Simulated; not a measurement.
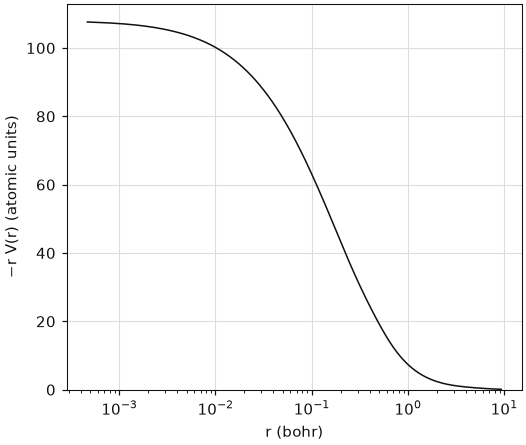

Atomic hassium (Hs) in the configuration [Rn] 5f14 6d6 7s2 (high spin). Level of theory: scalar-relativistic Kohn-Sham, LDA (Slater exchange, Perdew-Wang correlation), spin-polarised, spherical densities, finite nucleus. Computed with the in-house radial solver.

The plot shows the screened charge −r V(r) of the Kohn-Sham potential of spin up.

Describe it and give its main numbers.

Answer. Close to the nucleus it reaches 108, near the nuclear charge 108; inside the finite nucleus, left of the plot, it would fall to zero. It falls through 54, midway between the nuclear and the ionic charge, at r = 0.14 bohr, and stands at 0.11 at the end of the plot (r = 9.3 bohr); the net charge is 0. The exact potential would level off one unit above the net charge.

Run time: the run behind this needed 0.34 s of wall time on one thread of Arm Neoverse V2. The host was shared with other jobs.
